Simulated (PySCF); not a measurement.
**C8H6O, SMILES `c1ccc2occc2c1`: what the electrons do**

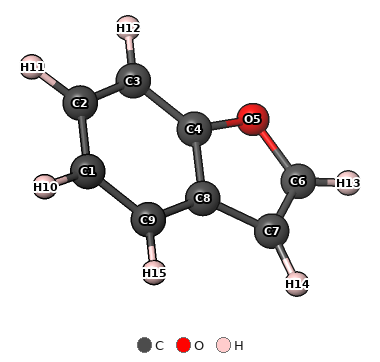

The molecule, with its atoms numbered as below. No frequency check shows the geometry to be a minimum.

Cartesian coordinates (Å):

```
C1       2.1246    0.6867    0.0000
C2       2.0978   -0.7096    0.0000
C3       0.9077   -1.4086    0.0000
C4      -0.2609   -0.6629    0.0000
O5      -1.5349   -1.1206    0.0000
C6      -2.3327   -0.0270    0.0000
C7      -1.6293    1.1285    0.0000
C8      -0.2516    0.7471    0.0000
C9       0.9637    1.4282    0.0000
H10      3.0799    1.1906    0.0000
H11      3.0305   -1.2532    0.0000
H12      0.8788   -2.4865    0.0000
H13     -3.3900   -0.2109    0.0000
H14     -2.0241    2.1237    0.0000
H15      0.9878    2.5072    0.0000
```

## 1. In an electric field

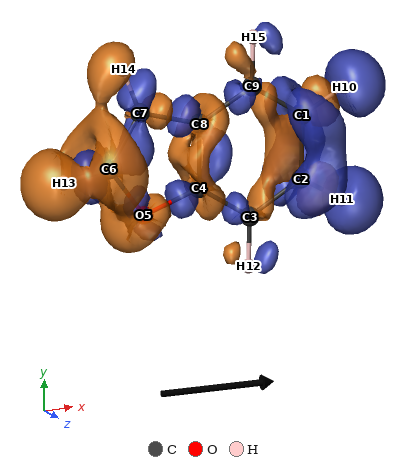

Change of the electron density in a uniform field of 0.21 V/Å along +x (arrow), surfaces at ±0.002 e/Å³ (orange: gain, blue: loss).

PySCF calculation, BLYP/def2-SVP, gas phase; geometry: GFN2-xTB. A basis without diffuse functions makes polarisabilities too small.

Q: How large is the response?

A: The induced dipole is 1.22 D (along the field); α along this axis, from the fields in both directions, is 120 bohr³ (17.7 Å³).

Q: Which atoms gain and lose the most charge?

A: Electrons gather most on C6 (Hirshfeld charge changes by −0.014 e) and leave C2 most (+0.011 e); 0.076 electrons are displaced in all.

## 2. Magnetic shielding

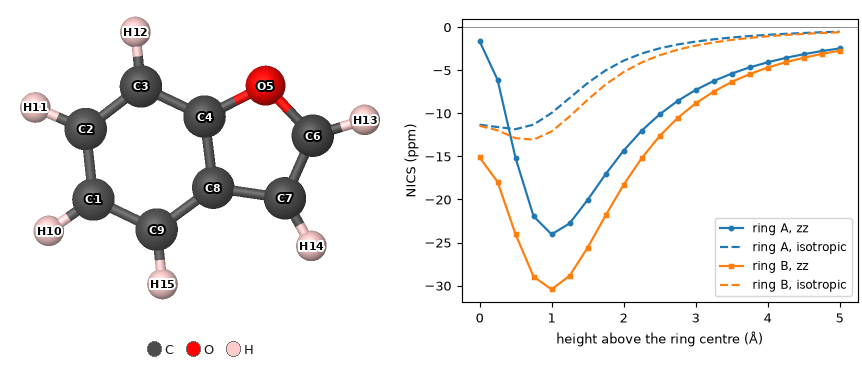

GIAO NICS scans along the ring normals; ring A: 5-membered ring C4/O5/C6/C7/C8; ring B: 6-membered ring C1/C2/C3/C4/C8/C9.

PySCF calculation, PBE0/6-31G*, gas phase; geometry: GFN2-xTB.

Q: Read the scans.

A: Ring A is strongly diatropic (aromatic): NICSzz reaches −24.1 ppm at 1.00 Å; NICS(0) = −11.3, NICS(1) = −10.0, NICS(1)zz = −24.1 ppm. Ring B is strongly diatropic (aromatic): NICSzz reaches −30.4 ppm at 1.00 Å; NICS(0) = −11.5, NICS(1) = −12.1, NICS(1)zz = −30.4 ppm.

## 3. The π system

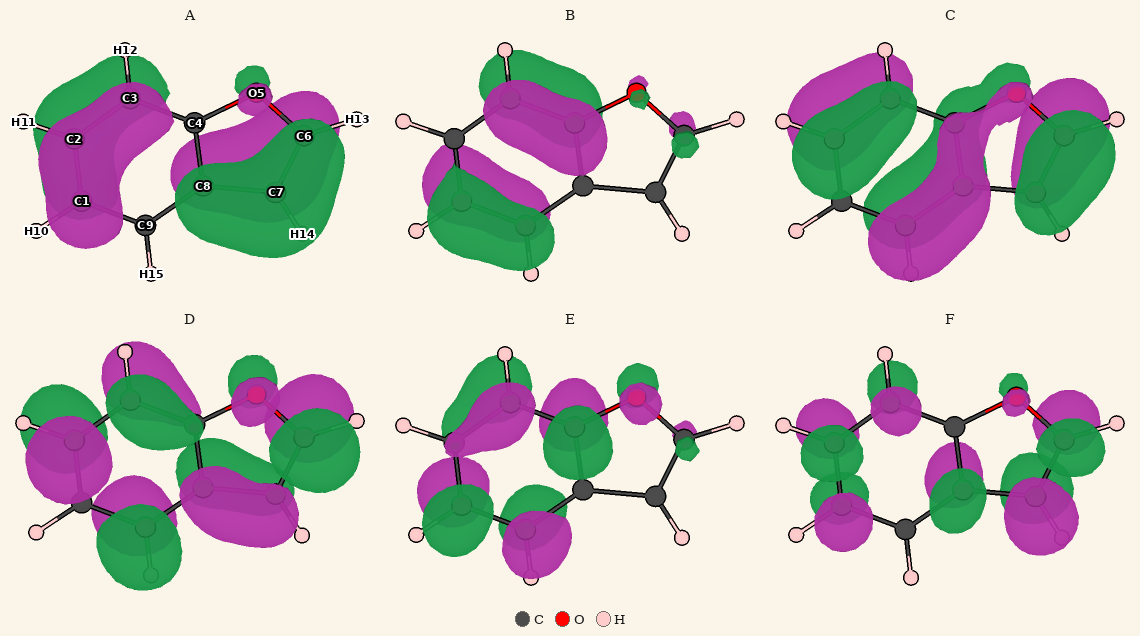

Natural orbitals of the π active space, CASSCF(10,9), triplet state at the geometry of the singlet, in order of falling occupation. Only those nearest the frontier are drawn.

PySCF calculation, 6-31G* basis, gas phase; geometry: GFN2-xTB.

Q: What are the natural occupation numbers?

A: A 1.86, B 1.80, C 1.18, D 0.82, E 0.21, F 0.14.

Q: Where does the lowest triplet lie relative to the singlet, at this geometry and within this active space?

A: 4.03 eV above it by strongly contracted NEVPT2 (+3.66 eV by CASSCF); a small basis tends to put such gaps a few tenths of an eV too high. This is a vertical energy for π states alone; a state that uses lone pairs or σ orbitals may lie lower.

Run times: 3 timed runs behind this (inputs of 15 atoms) needed 67 s to 2.7 min of wall time each, on one thread of Arm Neoverse V1. The hosts were shared with other jobs.
